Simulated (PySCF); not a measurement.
# NMR shielding calculation of C$_{5}$H$_{5}$O$_{4}$ (charge −1)

C$_{5}$H$_{5}$O$_{4}$, charge −1, SMILES O=COC1(C(=O)[O-])CC1, computed with GIAO PBE0/pcSseg-1 NMR shielding, non-relativistic, gas phase (PySCF 2.14.0).

The geometry comes from this level: GFN2-xTB, NEB image 1 of 0 to 8. It belongs to a series of runs on one base structure; here: NEB image 1 of 0 to 8. Figures and captions count atoms from 1; the log counts them from 0 in places.

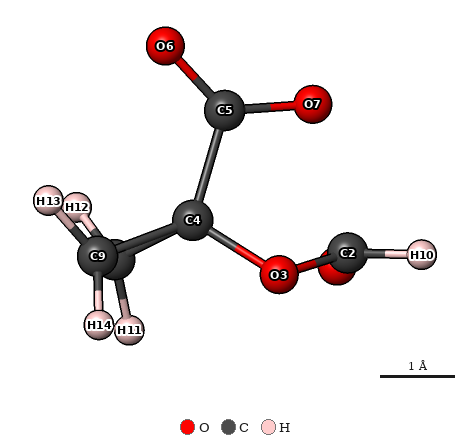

Figure 1. The structure as given in the input (ball-and-stick view, seen at a tilt; atoms are numbered from 1 in the order of the input).

## Results in brief

```csv
quantity,value
outcome,converged
total energy,−493.881830 hartree
HOMO,−2.10 eV
LUMO,4.99 eV
"isotropic shielding, O",−49.0 to 145.8 ppm
"isotropic shielding, C",13.9 to 181.0 ppm
"isotropic shielding, H",23.1 to 31.5 ppm
hardware,"1 CPU thread, shared host"
wall time,20 s
peak memory,0.94 GiB
```

## The input
```
{"job": {"kind": "nmr", "xc": "PBE0", "basis": "pcSseg-1", "pop": false}, "charge": -1, "multiplicity": 1}
O      2.148700    -0.569200    -1.145300
C      2.040700    -0.115400    -0.028000
O      1.010100    -0.370300     0.826200
C     -0.197700     0.059300     0.260900
C      0.006800     1.550000    -0.117100
O     -0.965200     2.297400    -0.148100
O      1.221900     1.779500    -0.326700
C     -0.972400    -0.854100    -0.645800
C     -1.477600    -0.535800     0.732800
H      2.928700     0.158600     0.579600
H     -0.547600    -1.830100    -0.828400
H     -1.466700    -0.410000    -1.496300
H     -2.312400     0.142500     0.823500
H     -1.418100    -1.302800     1.490600
```

The first line tells a small driver script what to run in PySCF; the rest is the geometry in Å.

Command:
```bash
OMP_NUM_THREADS=1 python <driver script> task.json out
```

## Output
```
coarse grid: 12880 points
cycle   1  E = -493.4617837477  dE =  1.847e+00  |g| = 1.328e+00  |ddm| = 3.526e+00
cycle   2  E = -492.8640501563  dE =  5.977e-01  |g| = 2.260e+00  |ddm| = 3.054e+00
cycle   3  E = -493.7667607188  dE = -9.027e-01  |g| = 3.139e-01  |ddm| = 2.147e+00
cycle   4  E = -493.7837702557  dE = -1.701e-02  |g| = 1.305e-01  |ddm| = 3.448e-01
cycle   5  E = -493.7862750020  dE = -2.505e-03  |g| = 4.874e-02  |ddm| = 1.100e-01
cycle   6  E = -493.7867123305  dE = -4.373e-04  |g| = 1.503e-02  |ddm| = 4.628e-02
cycle   7  E = -493.7867508443  dE = -3.851e-05  |g| = 4.412e-03  |ddm| = 1.328e-02
cycle   8  E = -493.7867541413  dE = -3.297e-06  |g| = 1.395e-03  |ddm| = 3.998e-03
final grid: 127736 points
cycle   9  E = -493.8817813704  dE = -1.523e-05  |g| = 1.652e-02  |ddm| = 2.992e-02
cycle  10  E = -493.8817058936  dE =  7.548e-05  |g| = 2.631e-02  |ddm| = 3.135e-02
cycle  11  E = -493.8818292255  dE = -1.233e-04  |g| = 2.085e-03  |ddm| = 1.945e-02
cycle  12  E = -493.8818300174  dE = -7.919e-07  |g| = 4.635e-04  |ddm| = 1.781e-03
cycle  13  E = -493.8818300453  dE = -2.793e-08  |g| = 2.472e-04  |ddm| = 4.884e-04
cycle  14  E = -493.8818300567  dE = -1.138e-08  |g| = 5.043e-05  |ddm| = 1.967e-04
cycle  15  E = -493.8818300571  dE = -3.769e-10  |g| = 2.037e-05  |ddm| = 5.994e-05
```

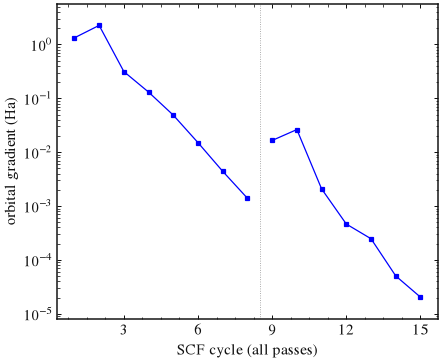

Figure 2. Convergence of the self-consistent field: orbital gradient against the SCF cycle. The dotted line marks the change from a coarse to the final integration grid. The first 8 cycles use a coarse grid, the final grid takes over at cycle 9, and the field converges after 15 cycles in all.

```
converged SCF energy = -493.8818300571

GIAO shielding tensors (ppm)
atom      isotropic    diamagn.    paramagn.     s11        s22        s33       span
  0 O      -48.989     401.975    -450.964   -294.553   -127.775    275.360    569.913
  1 C       24.404     241.435    -217.031    -71.038     61.467     82.782    153.819
  2 O      145.800     402.805    -257.006     26.399    164.456    246.545    220.147
  3 C      118.344     251.016    -132.672     69.802     86.861    198.370    128.567
  4 C       13.904     244.071    -230.167    -68.361     40.273     69.801    138.162
  5 O       36.683     405.027    -368.345   -182.479    -62.546    355.073    537.552
  6 O      -22.858     406.460    -429.318   -198.095   -100.683    230.205    428.300
  7 C      172.691     253.669     -80.978    143.034    171.847    203.194     60.160
  8 C      180.975     254.744     -73.770    156.576    174.235    212.113     55.536
  9 H       23.149      27.377      -4.228     19.455     22.497     27.494      8.039
 10 H       30.856      32.783      -1.928     26.439     27.462     38.665     12.226
 11 H       31.166      32.520      -1.354     26.406     28.180     38.912     12.506
 12 H       31.079      31.974      -0.896     25.503     27.856     39.877     14.374
 13 H       31.457      32.240      -0.783     25.937     28.583     39.851     13.915
```

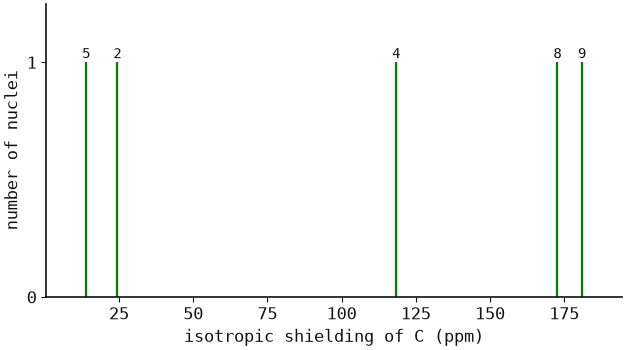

Figure 3. Isotropic shieldings of the carbon nuclei in this fixed geometry, labelled by atom number; shielding grows to the right, so chemical shift grows to the left. The least shielded is C5 (13.9 ppm), the most shielded C9 (181.0 ppm).

Hardware used: one thread of Intel Xeon Platinum 8488C. The machine was shared with other jobs.
